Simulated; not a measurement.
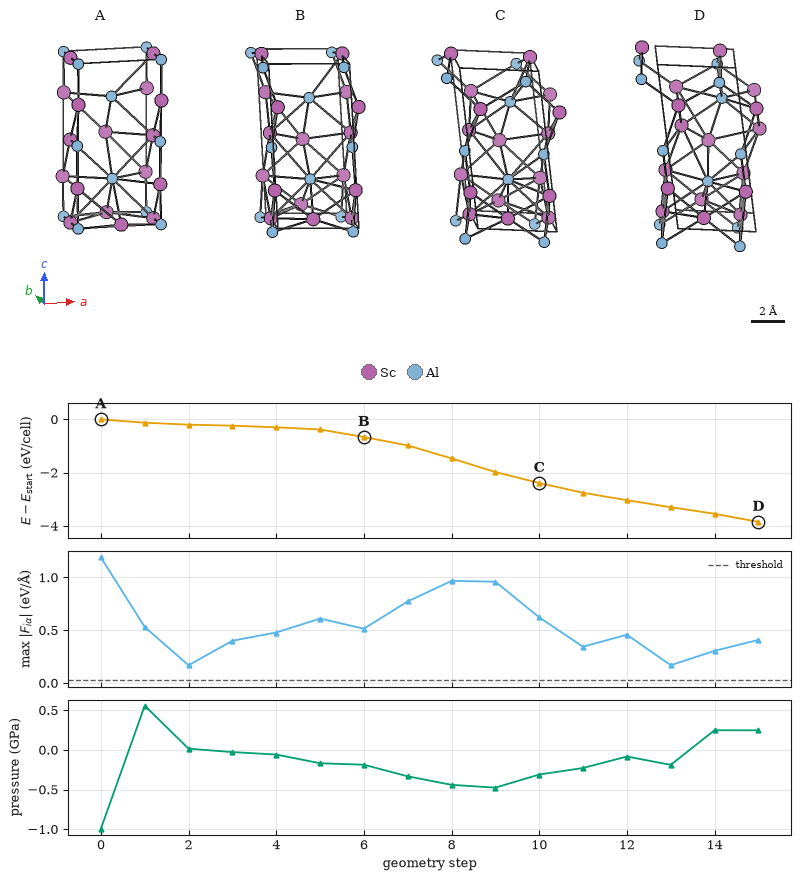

Frames of a relaxation of solid Sc3Al2 (a generated structure, set up in P1) (coarse preliminary run), marked on the history of the run. The picture is a ball-and-stick view of the cell of the calculation, seen slightly off an axis.

The calculation used DFT PBE, scalar-relativistic, plane waves, PAW. Set-up: plane-wave cutoff 420 eV; k-point mesh 4 × 4 × 2; occupations gaussian; smearing width 0.2 eV; no spin polarisation; cell and atoms relaxed; force threshold 0.025 eV/Å; at most 60 steps.

> What happens along the run?

The run was cut off at its time limit before the relaxation converged, so the last structure is only a point on the way. The energy falls by 3.850 eV per cell of the calculation in 15 geometry steps. Largest force component: 1.2 eV/Å at the start, 0.41 eV/Å at the end. The pressure goes from −0.99 to 0.25 GPa. An Al atom moves most relative to the cell: 1.60 Å along [3 1 0]. By element the largest moves are Al 1.60 Å, Sc 1.33 Å. The drawn cell changes as follows: a 5.144 → 5.020 Å (−2.4 %), b 5.156 → 4.775 Å (−7.4 %), c 10.204 → 10.146 Å (−0.6 %), α 90.2° → 81.2°, β 88.4° → 100.6°, γ 90.7° → 74.8°; the volume changes by −16.6 %. Some distances before and after: Al–Sc 5.781 → 2.984 Å, Al–Sc 5.753 → 3.103 Å, Al–Al 4.426 → 2.643 Å, Al–Al 4.453 → 2.805 Å. New bonds form: Sc–Sc (3.61 → 2.79 Å), Sc–Sc (3.77 → 2.91 Å). Among the angles between lasting bonds that change: Sc–Al–Sc 91.6° → 175.1°, Sc–Sc–Al 135.1° → 65.6°, Sc–Sc–Al 133.8° → 64.7°. The space group stays P1 (No. 1). Cost: 7 min on 1 thread of Arm Neoverse V1, on a shared host, peak memory 0.52 GiB. From step 0 to 6: a Sc atom moves most (0.62 Å), volume −3.7 %, energy −0.663 eV per cell of the calculation. From step 6 to 10: a Sc atom moves most (0.67 Å), volume −7.3 %, energy −1.727 eV per cell of the calculation. From step 10 to 15: Sc and Al atoms move most (0.72 Å), volume −6.6 %, energy −1.460 eV per cell of the calculation.

```tsv
step	E − E(0), meV/atom	largest force component, eV/Å	pressure, GPa	volume, Å³/atom
0	0.00	1.1899	-0.99	27.047
1	-12.46	0.5306	0.56	26.090
2	-19.78	0.1686	0.02	26.400
3	-23.66	0.4008	-0.03	26.414
4	-29.76	0.4786	-0.06	26.366
5	-37.99	0.6104	-0.17	26.310
6	-66.28	0.5148	-0.19	26.052
7	-97.90	0.7731	-0.33	25.689
8	-146.57	0.9677	-0.44	25.239
9	-197.74	0.9596	-0.48	24.688
10	-239.02	0.6223	-0.31	24.144
11	-275.65	0.3439	-0.23	23.714
12	-303.61	0.4583	-0.08	23.343
13	-329.72	0.1688	-0.19	23.117
14	-354.61	0.3052	0.25	22.738
15	-385.05	0.4085	0.25	22.543
```
